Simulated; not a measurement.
# SnCl2 monolayer (1T): following an unstable mode

Aim: this structure of SnCl2 monolayer (1T) is to be tested for unstable modes, and one is followed downhill.

Program: an electronic-structure code. Level of theory: DFT PBE, scalar-relativistic, plane waves, PAW. Results are calculated unless marked as measured.

**1. The structure**

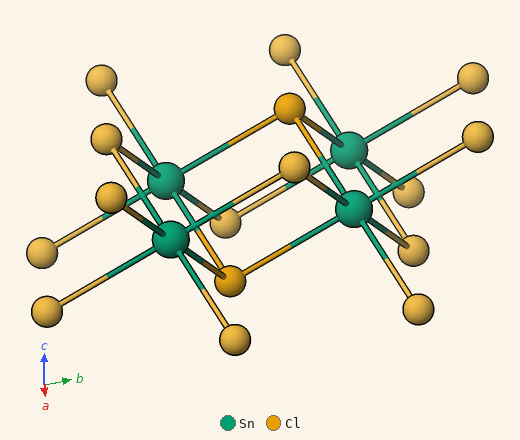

The cell as given, from a free direction (tin teal, chlorine orange). Some periodic images of atoms are drawn too.

The cell holds 3 atoms: 1 Sn and 2 Cl. Cell: a = 4.297 Å, b = 4.297 Å, c = 29.200 Å, α = 90.0°, β = 90.0°, γ = 120.0°. Vacuum lies along c.

Structure file:

```cif
data_structure
_symmetry_space_group_name_H-M 'P 1'
_symmetry_Int_Tables_number 1
_cell_length_a 4.2967
_cell_length_b 4.2967
_cell_length_c 29.2000
_cell_angle_alpha 90.000
_cell_angle_beta 90.000
_cell_angle_gamma 120.000
_cell_volume 466.86
loop_
_atom_site_label
_atom_site_type_symbol
_atom_site_fract_x
_atom_site_fract_y
_atom_site_fract_z
_atom_site_occupancy
Sn1 Sn 0.00000 0.00000 0.34247 1
Cl2 Cl 0.33333 0.66667 0.39340 1
Cl3 Cl 0.66667 0.33333 0.29153 1
```

**2. Phonons on a q mesh**

The cell comes from relaxations at this level that are not shown. Stability and thermal properties need the whole zone. Linear response on a 3×3×1 q mesh gives force constants as far as a supercell of that size would, and the tensors from the zone-centre run are typed in so that the long-range dipole term is interpolated apart.

input.yaml reads:

```yaml
crystal:
  lattice:
    - [4.2967131704, 0.0, 0.0]
    - [-2.1483565852, 3.7210627583, 0.0]
    - [0.0, 0.0, 29.2]
  atoms:
    - { symbol: Sn, position: [0.0, 0.0, 0.3424657534] }
    - { symbol: Cl, position: [0.3333333333, 0.6666666667, 0.3934003927] }
    - { symbol: Cl, position: [0.6666666667, 0.3333333333, 0.2915311141] }
  periodic: [true, true, false]
kpoints:
  mp_grid: { grid: [9, 9, 1] }
hamiltonian:
  xc: pbe
scf:
  occupations: { method: fixed }
output:
  eigenvalues: true
phonons:
  method: dfpt
  qmesh: [3, 3, 1]
  temperatures: { t_max: 1000, t_step: 50 }
  qpath:
    path:
      - [0.0, 0.0, 0.0]
      - [0.5, 0.0, 0.0]
      - [0.33333333, 0.33333333, 0.0]
      - [0.0, 0.0, 0.0]
    npoints: 10
  isolated: true
  non_analytic_term:
    high_frequency_dielectric_tensor: [[1.7348, 0.0, 0.0], [0.0, 1.7348, 0.0], [0.0, 0.0, 1.1387]]
    born_effective_charges:
      - { species: Sn, tensor: [[4.155, 0.0, 0.0], [0.0, 4.155, 0.0], [0.0, 0.0, 0.5232]] }
      - { species: Cl, tensor: [[-2.0775, 0.0, 0.0], [0.0, -2.0775, 0.0], [0.0, 0.0, -0.2616]] }
      - { species: Cl, tensor: [[-2.0775, 0.0, 0.0], [0.0, -2.0775, 0.0], [0.0, 0.0, -0.2616]] }
    source: "zone-centre run at this cell"
```

Started as:

```sh
dft run input.yaml --threads 8 --pin off --max-ram 14336MiB --backend cpu --events-out ev --progress --plain --runs-dir out
```

Numbers of over 12 decimals in the logs are rounded to 6 here.

The program printed:

```text
Warning: phonons: the dynamical matrix that this run interpolates holds no multipole term above the dipole-dipole one, and a site of this crystal is no centre of inversion, so its interpolated transverse optical and acoustic branches and sound speeds can stay off near Gamma, and the density of states and the thermodynamics with them. What a run solves at a wave vector of phonons.qpoints, Gamma apart, where the deck admits one, is free of this, and under fd what a larger phonons.supercell samples
Warning: crystal.symmetry: narrowed to the stabiliser of the run's FFT grids — unitary ops 12 → 6. A phonons.method: dfpt run fills in the rows of the dynamical matrix that it does not solve by its symmetry operations, which is exact only for operations that map its FFT grids onto themselves: filled in by any other, the frequencies could depend on the order in which like atoms are typed, or, by more than the grids' own error, on where the crystal sits among the grids' points. Excluded: 6 operations. The run can therefore solve more perturbations, solve them on more k-points, or both, and cost more. [rest of the remark cut]
Engine: dft, aarch64-unknown-linux-gnu
Pseudopotentials: kind: paw
Pseudopotential: Sn, paw, valence charge 14, recommended cutoff 420 eV (normal), Sn.paw
Pseudopotential: Cl, paw, valence charge 7, recommended cutoff 420 eV (normal), Cl.paw
Functional definition: PBE
  parameter kappa = 0.804
  parameter beta = 0.066725
  exchange = pbe_x(kappa = kappa, mu = beta*pi^2/3)
  correlation = pbe_c(beta = beta)
Crystal: 3 atoms, lattice volume = 466.860 Å³
Basis set: ecut = 420 eV, 9067 PW (Γ), exchange–correlation on 60×60×400 points (8 copies of the dense FFT grid, shifted against one another)
Bands: 18, of which v1, the nominal top of the filled ones, is band 14 counted from 1 (13 counted from 0)
Symmetry: 12 space group operations
k-points: 12 of 81 (irreducible under 6 space group operations, time reversal used)
Non-local potential: Sn, projectors of the file, l = 0: 2, l = 1: 2, l = 2: 2, l = 3: 2
Non-local potential: Cl, projectors of the file, l = 0: 2, l = 1: 2, l = 2: 2
PAW form: soft (Blöchl's): semilocal exchange-correlation on the pseudo side does not see the compensation charge
PAW one-centre angular grid: Sn, 590 points (default); XC on 64 Gauss nodes
PAW one-centre angular grid: Cl, 110 points (default); XC on 64 Gauss nodes
Initial density: superposition of atomic densities (neutral atoms: chi_scale 0, normalization atom), corrected by the library's trained network
Initial wavefunctions: pseudopotential atomic-orbital guess
Functional: x = pbe(κ = 0.804, μ = 0.219515), c = pbe(β = 0.066725)
SCF iter   1: F=—  HF=-8186.150261 eV  |F-HF|=—  |Δ(HF+E_count)|=         —  Δρ=3.57e-4  dr2=2.03e-3  ethr=1.77e-3  ⟨swp⟩=6.2  Hψ=1087  notcnv=0  defer=21
preconditioner: auto → Resta (q_TF=auto, 1.707 Å⁻¹)  ε∞=1.5  [insulator: Δε(μ)=2.379 eV  Ē_g=10.039 eV  n_scr=32 (ndim 8)  ℏωp=7.3 eV  f_vac=0.779  ε∞_Penn≈1.5  vacuum switching on, ρ_ref=7.3e-3 e/Å³]
SCF iter   2: F=—  HF=-8186.149593 eV  |F-HF|=—  |Δ(HF+E_count)|=   6.68e-4  Δρ=2.35e-4  dr2=3.09e-4  ethr=7.27e-6  ⟨swp⟩=3.7  Hψ=622  notcnv=0  defer=23
SCF iter   3: F=—  HF=-8186.149718 eV  |F-HF|=—  |Δ(HF+E_count)|=   1.25e-4  Δρ=6.92e-5  dr2=3.80e-5  ethr=1.10e-6  ⟨swp⟩=3.0  Hψ=432  notcnv=0  defer=23
SCF iter   4: F=—  HF=-8186.149750 eV  |F-HF|=—  |Δ(HF+E_count)|=   3.21e-5  Δρ=2.26e-5  dr2=3.71e-6  ethr=1.36e-7  ⟨swp⟩=3.2  Hψ=438  notcnv=0  defer=23
SCF iter   5: F=—  HF=-8186.149749 eV  |F-HF|=—  |Δ(HF+E_count)|=   1.25e-6  Δρ=9.64e-6  dr2=3.67e-7  ethr=1.33e-8  ⟨swp⟩=2.6  Hψ=350  notcnv=0  defer=23
SCF iter   6: F=—  HF=-8186.149573 eV  |F-HF|=—  |Δ(HF+E_count)|=   1.76e-4  Δρ=2.54e-6  dr2=2.74e-8  ethr=1.31e-9  ⟨swp⟩=2.9  Hψ=406  notcnv=0  defer=22
SCF iter   7: F=—  HF=-8186.149573 eV  |F-HF|=—  |Δ(HF+E_count)|=   1.47e-8  Δρ=5.69e-7  dr2=1.20e-9  ethr=9.79e-11  ⟨swp⟩=2.3  Hψ=339  notcnv=0  defer=22
SCF iter   8: F=—  HF=-8186.149573 eV  |F-HF|=—  |Δ(HF+E_count)|=   1.96e-9  Δρ=1.20e-7  dr2=5.41e-11  ethr=4.30e-12  ⟨swp⟩=2.6  Hψ=421  notcnv=0  defer=22
SCF iter   9: F=-8186.149573 eV  HF=-8186.149573 eV  |F-HF|=1.18e-11  |Δ(HF+E_count)|=  3.91e-11  Δρ=9.32e-9  dr2=5.11e-13  ethr=1.00e-12  ⟨swp⟩=23.0  Hψ=2041  notcnv=0
SCF 1 converged in 9 iterations: F = -8186.149573 eV  dr2 = 5.11e-13
  greatest PAW one-centre occupation: 0.993 electrons in one spin orbital (limit 2), on the Sn atom at site 0 (counted from 0), in its partial waves of l = 2
NSCF: frozen V_eff on 12 k-points
NSCF: frozen V_eff on 25 k-points
DFPT response loops at q = (0, 0, 0) (fractional): preconditioner auto → none (the input reference at scf.mixing.eps_inf says where Resta's filter doesn't serve); β = 0.50; Broyden in place of MSR1
NSCF: frozen V_eff on 90 k-points
DFPT response loops at q = (0, 0.333333, 0) (fractional): mixed as the last ones told, above
NSCF: frozen V_eff on 90 k-points
DFPT response loops at q = (0.333333, 0.333333, 0) (fractional): mixed as the last ones told, above
SCF converged after 9 iterations
Free energy (F): -8186.149573 eV
Harris-Foulkes:  -8186.149573 eV  (|F-HF|=1.18e-11)
Internal energy: -8186.149573 eV  (E = F + TS)
E sigma→0 (E₀):  -8186.149573 eV
Fermi energy:    -6.780967 eV
--- Per-component energies (eV) ---
  E_band       = -486.959209
  E_kinetic    = 504.383213
  E_local      = -28003.954182  (includes V_loc(G=0)·N_el)
  E_nonlocal   = 23.552651
  E_hartree    = 13833.705877
  E_xc         = -597.132562
  E_vxc        = -339.595107  (∫ρ·V_xc dr)
  E_paw        = -5448.549183  (= ΣΔE_a)
  E_vpaw       = -338.757736  (= ΣTr[D̂ρ^β])
  E_aug_tail   = 0.000182  (compensation charges beyond the density's cutoff)
  E_ewald      = 11501.844431
  E_smearing   = -0.000000  (= −TS)
  E_closure    = -0.000000  (closes the sum)
  Σ components = -8186.149573   (vs F -8186.149573, Δ=0.00e0)
--- Band table (eV; the first three rows and the last of 12) ---
  k-point 0: bands = [... 10 lower, -8.7161, -8.7161, -8.4429, -7.5672, -4.4053, -2.7212, -2.7212, -0.5108]
  k-point 1: bands = [... 10 lower, -8.7877, -8.6279, -8.4350, -7.3679, -4.1355, -2.8525, -2.6112, -0.3187]
  k-point 2: bands = [... 10 lower, -8.9765, -8.5848, -8.4376, -7.1192, -3.7019, -2.7835, -2.3562, 0.0205]
  k-point 11: bands = [... 10 lower, -9.5790, -8.5198, -8.5198, -6.7810, -2.3281, -2.3281, -2.1789, 1.2068]
--- Phonons (Γ-DFPT): 6 representative perturbations + reference (Σ response iterations 24) ---
  ASR residual: 4.461e-5 → 0.000e0 eV/Å²; symmetrization residual: 2.617e-5 eV/Å²
  The last average, over the group as it would stand without the narrowing to the FFT grids, took up to 6.064e-6 eV/Å² of the zone centre's force constants
  ASR residual per site (eV/Å²): 4.46e-5 2.01e-5 7.41e-6
  Γ frequencies (cm⁻¹): 0.00 0.00 0.00 35.22 35.22 137.49 137.49 164.67 194.90
--- Phonons (arbitrary-q DFPT): 3 irreducible q on the 3×3×1 mesh ---
  q = [0.0000, 0.0000, 0.0000] (star 1, of the zone-centre solve; hermiticity 8.44e-6, symmetrization 6.02e-12, taken by the last average 9.78e-7): -0.00 0.00 0.00 35.22 35.22 137.49 137.49 164.67 194.90
  q = [0.0000, 0.3333, 0.0000] (star 6, 9 solved perturbations on 45 of 81 k-point pairs; hermiticity 5.41e-6, symmetrization 4.83e-10, taken by the last average 8.69e-7): -38.64 -28.01 44.63 62.46 73.18 126.85 150.19 163.34 190.45
  q = [0.3333, 0.3333, 0.0000] (star 2, 6 solved perturbations in 192 linear systems a pass and spin channel, the states on 45 of 81 k-point pairs; hermiticity 1.18e-5, symmetrization 1.23e-6, taken by the last average 2.74e-6): -69.95 46.86 78.73 78.73 88.72 88.72 147.68 147.68 178.30
  sum rule: each row above includes the acoustic sum rule's correction from the zone centre's row sums; it moved no ω² by more than (0.39 cm⁻¹)²
  mesh force constants: q→R imaginary residual 0.00e0; ASR residual 4.461e-5 → 0.000e0 eV/Å²; symmetrization residual 1.332e-15 eV/Å²
  interpolated dispersion: 31 rows × 9 modes
  density of states and harmonic sums: on the 18×18×1 q-mesh, interpolated from the force constants of a 3×3×1 supercell (with the dipole–dipole term of supplied tensors)
  largest difference from the sums on the solved wave vectors: F 2.67e-1 eV, S 3.47e-4 and C_V 8.00e-5 eV/K
  zero-point energy: 0.052337 eV/cell   skipped modes (ω ≤ 0): 37, of them read as no rigid motion or as one in doubt: 34 (9.506e-1 modes/cell left out, lowest -75.10 cm⁻¹)   left out of the sums: 1.07e-1 of the cell's modes: C_V's classical limit lies that fraction below 3 k_B per atom; for a crystal, a wire or a layer, F and S can be off by more, and a phonons.interpolated_qmesh denser along its periods is the remedy for the sampling
```

Run time: 95 s. Hardware: 8 threads of Arm Neoverse V2, shared host; peak memory 1.9 GiB; 12 min of CPU time.

Numbers from this step:

| Item | Value |
| --- | --- |
| gap on the k-mesh | 2.376 eV |
| sum-rule residual before enforcement | 4.46e-5 eV/Å² |
| lowest frequency on the path | -75.10 cm⁻¹ |
| point group | -3m |
| highest frequency on the path or at a solved wavevector | 194.9 cm⁻¹ |
| area per atom | 5.329 Å² |
| highest optical mode at the zone centre (no LO-TO term) | 194.9 cm⁻¹ |
| lowest optical zone-centre mode | 35.22 cm⁻¹ |
| lowest mode on the q mesh (acoustic modes at Γ apart) | -69.95 cm⁻¹ |

Frequencies (cm⁻¹) solved at each irreducible wavevector; negative means imaginary. Frequencies by wavevector, by row:

| q in reciprocal lattice units | star | mode 1 | mode 2 | mode 3 | mode 4 | mode 5 | mode 6 | mode 7 | mode 8 | mode 9 |
| --- | --- | --- | --- | --- | --- | --- | --- | --- | --- | --- |
| 0 0 0 | 1 | 0 | 0 | 0 | 35.2 | 35.2 | 137.5 | 137.5 | 164.7 | 194.9 |
| 0 0.3333 0 | 6 | -38.6 | -28 | 44.6 | 62.5 | 73.2 | 126.8 | 150.2 | 163.3 | 190.4 |
| 0.3333 0.3333 0 | 2 | -70 | 46.9 | 78.7 | 78.7 | 88.7 | 88.7 | 147.7 | 147.7 | 178.3 |

Interpolated from a 3×3×1 q mesh, with the LO-TO term (at Γ the limit along the path; where Γ stands inside the path, tables give the limit on arrival). Phonon branches along the path, in cm⁻¹:

| point | branch 1 | branch 2 | branch 3 | branch 4 | branch 5 | branch 6 | branch 7 | branch 8 | branch 9 |
| --- | --- | --- | --- | --- | --- | --- | --- | --- | --- |
| Γ | 0 | 0 | 0 | 35 | 35 | 138 | 138 | 165 | 195 |
| M | -75 | -66 | 45 | 54 | 90 | 126 | 137 | 173 | 193 |
| K | -70 | 47 | 79 | 79 | 89 | 89 | 148 | 148 | 178 |
| Γ | 0 | 0 | 0 | 35 | 35 | 138 | 138 | 165 | 195 |

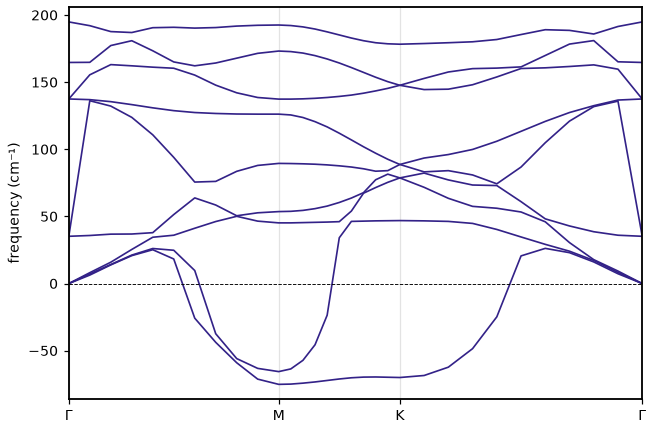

Phonon branches along the path.

Symmetry leaves 3 wavevectors to solve. The lowest mode among them, the acoustic zeros apart, lies at q = (0.333, 0.333, 0) and is imaginary, 70.0i cm⁻¹, so the energy falls along it. Between them the interpolated path dips to 75i cm⁻¹.

**3. The mode frozen in, largest atomic shift 0 Å**

The mode followed lies at q = (0, 0.333, 0) with frequency 38.6i cm⁻¹, one of the unstable modes though not the softest. At small amplitude the distorted cell has space group no. 5 by a symmetry search on the positions. The undistorted cell that holds it gives the zero of energy on the same k mesh.

System of this step: SnCl2 monolayer (1T). The cell holds 9 atoms: 3 Sn and 6 Cl. Cell: a = 4.297 Å, b = 11.368 Å, c = 29.200 Å, α = 90.0°, β = 90.0°, γ = 100.9°. It derives from SnCl2. Vacuum lies along c.

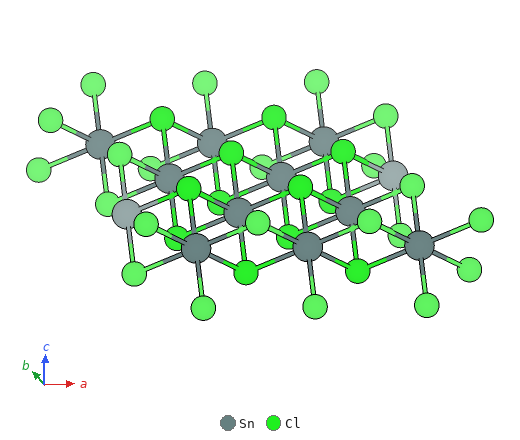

The cell of this step (tin teal, chlorine green). 2×1×1 cells are drawn. Some periodic images of atoms are drawn too.

input.yaml reads:

```yaml
crystal:
  lattice:
    - [4.2967131704, 0.0, 0.0]
    - [-2.1483565853, 11.163188275, 0.0]
    - [0.0, 0.0, 29.2]
  atoms:
    - { symbol: Sn, position: [0.0, 0.0, 0.3424657534] }
    - { symbol: Sn, position: [0.6666666667, 0.3333333333, 0.3424657534] }
    - { symbol: Sn, position: [0.3333333333, 0.6666666667, 0.3424657534] }
    - { symbol: Cl, position: [0.1111111111, 0.2222222222, 0.3934003927] }
    - { symbol: Cl, position: [0.7777777778, 0.5555555556, 0.3934003927] }
    - { symbol: Cl, position: [0.4444444444, 0.8888888889, 0.3934003927] }
    - { symbol: Cl, position: [0.5555555556, 0.1111111111, 0.2915311141] }
    - { symbol: Cl, position: [0.2222222222, 0.4444444444, 0.2915311141] }
    - { symbol: Cl, position: [0.8888888889, 0.7777777778, 0.2915311141] }
  periodic: [true, true, false]
kpoints:
  mp_grid: { grid: [6, 6, 1] }
hamiltonian:
  xc: pbe
scf:
  occupations: { method: gaussian, width: 0.02 }
output:
  forces: true
  stress: true
  eigenvalues: true
```

The program printed:

```text
[...]
Crystal: 9 atoms, lattice volume = 1400.579 Å³
Basis set: ecut = 420 eV, 27283 PW (Γ), exchange–correlation on 60×160×400 points (8 copies of the dense FFT grid, shifted against one another)
Bands: 51, of which v1, the nominal top of the filled ones, is band 42 counted from 1 (41 counted from 0)
Symmetry: 12 space group operations
[...]
k-points: 13 of 36
[...]
k-point 0: bands = [... 38 lower, -8.4429, -7.5672, -7.0759, -7.0759, -4.4054, -3.5401, -3.5401, -2.7212, ... 5 higher]
  k-point 1: bands = [... 38 lower, -8.4393, -7.5067, -7.1040, -7.0731, -4.3315, -3.6007, -3.4954, -2.7643, ... 5 higher]
  k-point 2: bands = [... 38 lower, -8.4350, -7.3679, -7.1328, -7.1192, -4.1355, -3.7019, -3.4666, -2.8526, ... 5 higher]
  k-point 12: bands = [... 38 lower, -8.4271, -7.1109, -7.0273, -6.8747, -3.4030, -3.2520, -2.7784, -2.4884, ... 5 higher]
[key lines of the parts left out:]
SCF converged after 7 iterations
Free energy (F): -24558.448673 eV
Fermi energy:    -5.593129 eV
P = ½ c Tr σ = 0.0020 N/m
```

Elapsed: 5.8 s, on 8 threads; peak memory 3.6 GiB; 43 s of CPU time.

This step gave:

- energy from the undistorted cell: 0 meV/atom

**4. The mode frozen in, largest atomic shift 0.14 Å**

The atoms are moved along the unstable eigenvector, the largest shift by 0.14 Å, with the cell fixed.

input.yaml reads:

```yaml
crystal:
  lattice:
    - [4.2967131704, 0.0, 0.0]
    - [-2.1483565853, 11.163188275, 0.0]
    - [0.0, 0.0, 29.2]
  atoms:
    - { symbol: Sn, position: [0.0205874847, 0.0, 0.3424657534] }
    - { symbol: Sn, position: [0.6563146779, 0.3333333333, 0.3424657534] }
    - { symbol: Sn, position: [0.3230974619, 0.6666666667, 0.3424657534] }
    - { symbol: Cl, position: [0.1290594572, 0.2222222222, 0.3934003927] }
    - { symbol: Cl, position: [0.7924012027, 0.5555555556, 0.3934003927] }
    - { symbol: Cl, position: [0.4118732038, 0.8888888889, 0.3934003927] }
    - { symbol: Cl, position: [0.5229725102, 0.1111111111, 0.2915311141] }
    - { symbol: Cl, position: [0.2370352939, 0.4444444444, 0.2915311141] }
    - { symbol: Cl, position: [0.9066593999, 0.7777777778, 0.2915311141] }
  periodic: [true, true, false]
kpoints:
  mp_grid: { grid: [6, 6, 1] }
hamiltonian:
  xc: pbe
scf:
  occupations: { method: gaussian, width: 0.02 }
output:
  forces: true
  stress: true
  eigenvalues: true
  write_density: true
  write_potential: true
  elf: true
  volumetric_format: npy
```

The program printed:

```text
[...]
Crystal: 9 atoms, lattice volume = 1400.579 Å³
Basis set: ecut = 420 eV, 27283 PW (Γ), exchange–correlation on 60×160×400 points (8 copies of the dense FFT grid, shifted against one another)
Bands: 51, of which v1, the nominal top of the filled ones, is band 42 counted from 1 (41 counted from 0)
Symmetry: 1 space group operations
[...]
k-point 0: bands = [... 38 lower, -8.4359, -7.5628, -7.0717, -7.0525, -4.3566, -3.5074, -3.4274, -2.6830, ... 5 higher]
  k-point 1: bands = [... 38 lower, -8.4305, -7.5021, -7.0914, -7.0589, -4.2815, -3.5376, -3.4124, -2.7275, ... 5 higher]
  k-point 2: bands = [... 38 lower, -8.4244, -7.3630, -7.1230, -7.1035, -4.0819, -3.6291, -3.3942, -2.8229, ... 5 higher]
  k-point 19: bands = [... 38 lower, -8.4312, -7.1303, -6.9690, -6.8497, -3.4432, -3.1156, -2.8918, -2.2808, ... 5 higher]
[key lines of the parts left out:]
SCF converged after 8 iterations
Free energy (F): -24558.452683 eV
Fermi energy:    -5.551620 eV
P = ½ c Tr σ = 0.1626 N/m
```

Wall time 20 s (8 threads); peak memory 3.4 GiB; 2.6 min of CPU time.

This step gave:

| Item | Value |
| --- | --- |
| gap on the k-mesh | 2.390 eV |
| energy from the undistorted cell | -0.446 meV/atom |

The energy, extrapolated to zero smearing, is -0.45 meV/atom against the undistorted cell.

**5. Energy along the mode, all amplitudes (two of the runs are shown above)**

An imaginary frequency means negative curvature, so the energy should fall and then rise again as anharmonic terms take over.

Numbers from this step:

| Property | Result |
| --- | --- |
| depth at the lowest point sampled | 0.446 meV/atom |
| largest atomic shift at that point | 0.14 Å |

The energy from the parent by largest atomic shift:

| largest atomic shift (Å) | energy from the parent (meV/atom) |
| --- | --- |
| 0.000 | 0 |
| 0.040 | -0.083 |
| 0.080 | -0.281 |
| 0.140 | -0.446 |
| 0.220 | 1.05 |
| 0.320 | 10.2 |

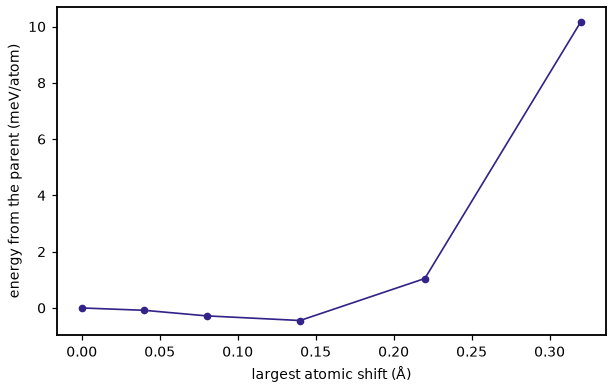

Energy from the parent against largest atomic shift.

Displacement at unit largest shift by atom:

| atom | x (Å) | y (Å) | z (Å) | size |
| --- | --- | --- | --- | --- |
| Sn1 | 0.63 | 0.00 | 0.00 | 0.63 |
| Sn2 | -0.32 | 0.00 | 0.00 | 0.32 |
| Sn3 | -0.31 | 0.00 | 0.00 | 0.31 |
| Cl4 | 0.55 | 0.00 | 0.00 | 0.55 |
| Cl5 | 0.45 | 0.00 | 0.00 | 0.45 |
| Cl6 | -1.00 | 0.00 | 0.00 | 1.00 |
| Cl7 | -1.00 | 0.00 | 0.00 | 1.00 |
| Cl8 | 0.46 | 0.00 | 0.00 | 0.46 |
| Cl9 | 0.55 | 0.00 | 0.00 | 0.55 |

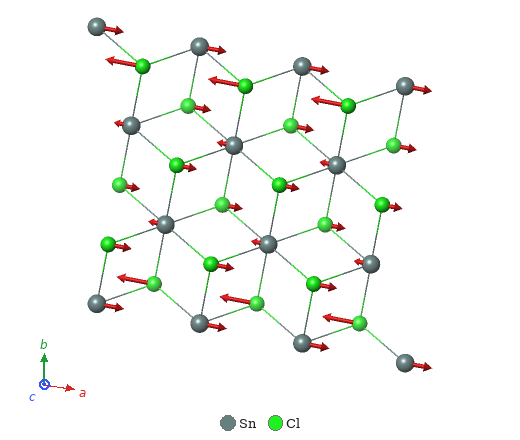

Displacement at unit largest shift as arrows, the longest 1 Å. 3×1×1 cells are drawn. Some periodic images of atoms are drawn too.

The lowest of the steps tried is at 0.14 Å, 0.446 meV/atom below the parent; the bottom of the well need not coincide with a step.

[end of part 1 of 3]

[Logs are printed without paths, hosts, clocks, repeated set-up lines and the standing remarks that a program may print on its own settings, such as how far it seeks lower states.]

[Hosts, paths, dates, database ids (printed as entryN), source tags and the programs' standing remarks are cut or masked in the printed files.]
